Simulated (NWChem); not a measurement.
## Single-point calculation, with input and output: BNH$_{6}$

- system: BNH$_{6}$
- method: CCSD(T)/3-21G, RHF (NWChem 7.3.0)

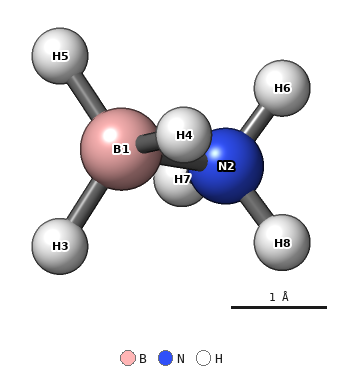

*The structure as given in the input (ball-and-stick view, seen at a tilt; atoms are numbered from 1 in the order of the input).*

Bond lengths as drawn: B–H 1.21 Å, B–N 1.64 Å and H–N 1.01 Å.

### Input file
```
start geom
title "BH6N energy"
memory stack 880 mb heap 220 mb global 1100 mb

geometry units atomic noautosym nocenter noautoz
  B  -3.32113697 -4.16741302 -9.76438496
  N  -0.83548571 -2.43241767 -9.13064641
  H  -3.50334437 -4.14883701 -12.04781663
  H  -2.84479371 -6.23845837 -8.90917051
  H  -5.06718722 -3.12863057 -8.70638400
  H  -0.53186342 -2.33653297 -7.23940850
  H  -1.06378353 -0.64416984 -9.78537982
  H   0.73742783 -3.16585818 -9.94697030
end

basis "ao basis" spherical bse
  * library 3-21G
end

scf
  thresh 1e-08
  maxiter 80
  print low
end

ccsd
  freeze core 2
  maxiter 60
end

task ccsd(t) energy
```

Run on 1 thread of Intel Xeon (Emerald Rapids), 16 GiB of memory available, shared host.

Launch command:
```bash
nwchem geom.nw > geom.out
```

### Log
```
Northwest Computational Chemistry Package (NWChem) 7.3.0
             --------------------------------------------------------

           Job information
           ---------------

    nwchem branch   = 7.3.0
    use scalapack   = T
    input           = geom.nw
    prefix          = geom.
    data base       = ./geom.db
    status          = startup
    nproc           =        1

           Memory information
           ------------------

    heap     =     28835838 doubles =      220.0 Mbytes
    stack    =    115343355 doubles =      880.0 Mbytes
    global   =    144179200 doubles =     1100.0 Mbytes (distinct from heap & stack)
    total    =    288358393 doubles =     2200.0 Mbytes
    verify   = yes
    hardfail = no

           Directory information
           ---------------------

  0 permanent = .
  0 scratch   = .

                                NWChem Input Module
                                -------------------

                                    BH6N energy
                                    -----------

                             Geometry "geometry" -> ""
                             -------------------------

 Output coordinates in a.u. (scale by  1.000000000 to convert to a.u.)

  No.       Tag          Charge          X              Y              Z
 ---- ---------------- ---------- -------------- -------------- --------------
    1 B                    5.0000    -3.32113697    -4.16741302    -9.76438496
    2 N                    7.0000    -0.83548571    -2.43241767    -9.13064641
    3 H                    1.0000    -3.50334437    -4.14883701   -12.04781663
    4 H                    1.0000    -2.84479371    -6.23845837    -8.90917051
    5 H                    1.0000    -5.06718722    -3.12863057    -8.70638400
    6 H                    1.0000    -0.53186342    -2.33653297    -7.23940850
    7 H                    1.0000    -1.06378353    -0.64416984    -9.78537982
    8 H                    1.0000     0.73742783    -3.16585818    -9.94697030

      Atomic Mass
      -----------

      B                 11.009310
      N                 14.003070
      H                  1.007825

 Effective nuclear repulsion energy (a.u.)      40.7545485492

            Nuclear Dipole moment (a.u.)
            ----------------------------
        X                 Y               Z
 ---------------- ---------------- ----------------
   -34.7276292400   -57.5264757300  -169.3715794300

            XYZ format geometry
            -------------------
     8
 geometry
 B                    -1.75747013    -2.20530016    -5.16709037
 N                    -0.44212003    -1.28718009    -4.83173035
 H                    -1.85389014    -2.19547016    -6.37543046
 H                    -1.50540011    -3.30125024    -4.71453034
 H                    -2.68144019    -1.65560012    -4.60722033
 H                    -0.28145002    -1.23644009    -3.83093027
 H                    -0.56293004    -0.34088002    -5.17820037
 H                     0.39023003    -1.67530012    -5.26371038

 ==============================================================================
                                internuclear distances
 ------------------------------------------------------------------------------
       center one      |      center two      | atomic units |       a.u.
 ------------------------------------------------------------------------------
    2 N                |   1 B                |     3.09682  |     3.09682
    3 H                |   1 B                |     2.29077  |     2.29077
    4 H                |   1 B                |     2.29075  |     2.29075
    5 H                |   1 B                |     2.29066  |     2.29066
    6 H                |   2 N                |     1.91785  |     1.91785
    7 H                |   2 N                |     1.91797  |     1.91797
    8 H                |   2 N                |     1.91791  |     1.91791
 ------------------------------------------------------------------------------
                         number of included internuclear distances:          7
 ==============================================================================

 ==============================================================================
                                 internuclear angles
 ------------------------------------------------------------------------------
        center 1       |       center 2       |       center 3       |  degrees
 ------------------------------------------------------------------------------
    2 N                |   1 B                |   3 H                |   105.27
    2 N                |   1 B                |   4 H                |   105.26
    2 N                |   1 B                |   5 H                |   105.26
    3 H                |   1 B                |   4 H                |   113.33
    3 H                |   1 B                |   5 H                |   113.33
    4 H                |   1 B                |   5 H                |   113.33
    1 B                |   2 N                |   6 H                |   110.91
    1 B                |   2 N                |   7 H                |   110.91
    1 B                |   2 N                |   8 H                |   110.91
    6 H                |   2 N                |   7 H                |   107.99
    6 H                |   2 N                |   8 H                |   108.00
    7 H                |   2 N                |   8 H                |   107.99
 ------------------------------------------------------------------------------
                            number of included internuclear angles:         12
 ==============================================================================

 Summary of "ao basis" -> "" (spherical)
 ------------------------------------------------------------------------------
       Tag                 Description            Shells   Functions and Types
 ---------------- ------------------------------  ------  ---------------------
 *                           3-21G                    on all atoms

                      Basis "ao basis" -> "ao basis" (spherical)
                      -----
  [basis functions not shown]

 Summary of "ao basis" -> "ao basis" (spherical)
 ------------------------------------------------------------------------------
       Tag                 Description            Shells   Functions and Types
 ---------------- ------------------------------  ------  ---------------------
 B                           3-21G                   5        9   3s2p
 N                           3-21G                   5        9   3s2p
 H                           3-21G                   2        2   2s

                                 NWChem SCF Module
                                 -----------------

                                    BH6N energy

  ao basis        = "ao basis"
  functions       =    30
  atoms           =     8
  closed shells   =     9
  open shells     =     0
  charge          =   0.00
  wavefunction    = RHF
  input vectors   = atomic
  output vectors  = ./geom.movecs
  use symmetry    = F
  symmetry adapt  = F

 Forming initial guess at       0.0s

 Starting SCF solution at       0.0s

       Final RHF  results
       ------------------

         Total SCF energy =    -82.164833407913
      One-electron energy =   -190.255336472381
      Two-electron energy =     67.335954515223
 Nuclear repulsion energy =     40.754548549245

        Time for solution =      0.3s

                   Four-Index Transformation
                   -------------------------
          Number of basis functions:             30
          Number of shells:                      22
          Number of occupied orbitals:            9
          Number of occ. correlated orbitals:     7
          Block length:                          16
          Superscript MO index range:      3 -    9
          Subscript MO index range:        3 -   30
          MO coefficients read from:  ./geom.movecs
          Number of operator matrices in core:   56
          Half-transformed integrals produced

     Pass:    1     Index range:    3  -    9     Time:      0.06
 ------------------------------------------
 MP2 Energy (coupled cluster initial guess)
 ------------------------------------------
 Reference energy:            -82.164833407913136
 MP2 Corr. energy:             -0.181393551909560
 Total MP2 energy:            -82.346226959822701

 ****************************************************************************
              the segmented parallel ccsd program:    1 nodes
 ****************************************************************************

 level of theory    ccsd(t)
 number of core         2
 number of occupied     7
 number of virtual     21
 number of deleted      0
 total functions       30
 number of shells      22
 basis label          566

   ***** ccsd parameters *****
   iprt   =     0
   convi  =  0.100E-05
   maxit  =    60
   mxvec  =     5
 memory            144176596
  Using  1 OpenMP thread(s) in CCSD
  Failed reading restart vector from ./geom.t2
  Using MP2 initial guess vector

 iter     correlation     delta       rms       T2     Non-T2      Main
             energy      energy      error      ampl     ampl      Block
                                                time     time      time
   1     -0.1998311102 -1.998D-01  7.472D-02     0.17     0.00     0.17
   2     -0.2065381420 -6.707D-03  2.814D-02     0.17     0.00     0.17
   3     -0.2095181725 -2.980D-03  2.322D-03     0.17     0.00     0.17
   4     -0.2099889979 -4.708D-04  1.185D-03     0.17     0.00     0.17
   5     -0.2100538599 -6.486D-05  8.563D-05     0.18     0.00     0.17
   6     -0.2100561780 -2.318D-06  1.714D-04     0.17     0.00     0.17
   7     -0.2100559771  2.009D-07  1.356D-05     0.18     0.00     0.17
   8     -0.2100561955 -2.184D-07  7.680D-07     0.18     0.00     0.17
                  *************converged*************

 -----------
 CCSD Energy
 -----------
 Reference energy:             -82.164833407913136
 CCSD corr. energy:             -0.210056195492547
 Total CCSD energy:            -82.374889603405677

 --------------------------------
 Spin Component Scaled (SCS) CCSD
 --------------------------------
 Same spin contribution:                 -0.029560163270517
 Same spin scaling factor:                1.130000000000000
 Opposite spin contribution:             -0.180496032222030
 Opposite spin scaling fact.:             1.270000000000000
 SCS-CCSD correlation energy:            -0.262632945417663
 Total SCS-CCSD energy:                 -82.427466353330800
 memory            144176596

*********triples calculation*********

nkpass=    1; nvpass=    1; memdrv=          22659; memtrn=         246691; memavail=      144176436
 memory available/node                      144176436
 total number of virtual orbitals        21
 number of virtuals per integral pass    21
 number of integral evaluations           1
 number of occupied per triples pass      7
 number of triples passes                 1

 commencing integral evaluation        1 at           1.46
  symmetry use  F
 commencing triples evaluation - blocking       1
 Time for integral evaluation pass     1        0.11
 Time for triples evaluation pass      1        0.07

 pseudo-e(mp4)  -0.38581353886608E-02
 pseudo-e(mp5)   0.18063805598414E-03
        e(t)    -0.36774973326767E-02

 --------------
 CCSD(T) Energy
 --------------
 Reference energy:                     -82.164833407913136

 CCSD corr. energy:                     -0.210056195492547
 T(CCSD) corr. energy:                  -0.003858135388661
 Total CCSD+T(CCSD) energy:            -82.378747738794345

 CCSD corr. energy:                     -0.210056195492547
 (T) corr. energy:                      -0.003677497332677
 Total CCSD(T) energy:                 -82.378567100738366

 routine      calls  cpu(0)   cpu-min  cpu-ave  cpu-max   i/o
 aoccsd          1     0.00     0.00     0.00     0.00    0.00
 iterdrv         1     0.00     0.00     0.00     0.00    0.00
 pampt           8     0.01     0.01     0.01     0.01    0.00
 t2pm            8     0.01     0.01     0.01     0.01    0.00
 sxy             8     0.05     0.05     0.05     0.05    0.00
 ints       511720     1.08     1.08     1.08     1.08    0.00
 t2eri        2024     0.07     0.07     0.07     0.07    0.00
 idx2         2024     0.05     0.05     0.05     0.05    0.00
 idx34           8     0.01     0.01     0.01     0.01    0.00
 ht2pm           8     0.01     0.01     0.01     0.01    0.00
 itm             8     0.04     0.04     0.04     0.04    0.00
 pdiis           8     0.00     0.00     0.00     0.00    0.00
 triples         1     0.00     0.00     0.00     0.00    0.00
 rdtrpo          1     0.00     0.00     0.00     0.00    0.00
 trpmos          1     0.11     0.11     0.11     0.11    0.00
 trpdrv          1     0.01     0.01     0.01     0.01    0.00
 dovvv        8232     0.03     0.03     0.03     0.03    0.00
 doooo        8232     0.01     0.01     0.01     0.01    0.00
 tengy        7203     0.02     0.02     0.02     0.02    0.00
 Total                 1.50     1.50     1.50     1.50    0.00

 Task  times  cpu:        2.0s     wall:        2.0s
 Total times  cpu:        2.0s     wall:        2.0s
```

### Key numbers

- outcome: converged
- total energy: −82.378567 hartree
- SCF energy: −82.164833 hartree
- MP2 energy: −82.346227 hartree
- CCSD energy: −82.374890 hartree
- correlation energy: −0.213734 hartree
- (T) correction: −0.003677 hartree
- basis functions: 30
- wall time: 2.6 s
- peak memory: 0.1 GiB
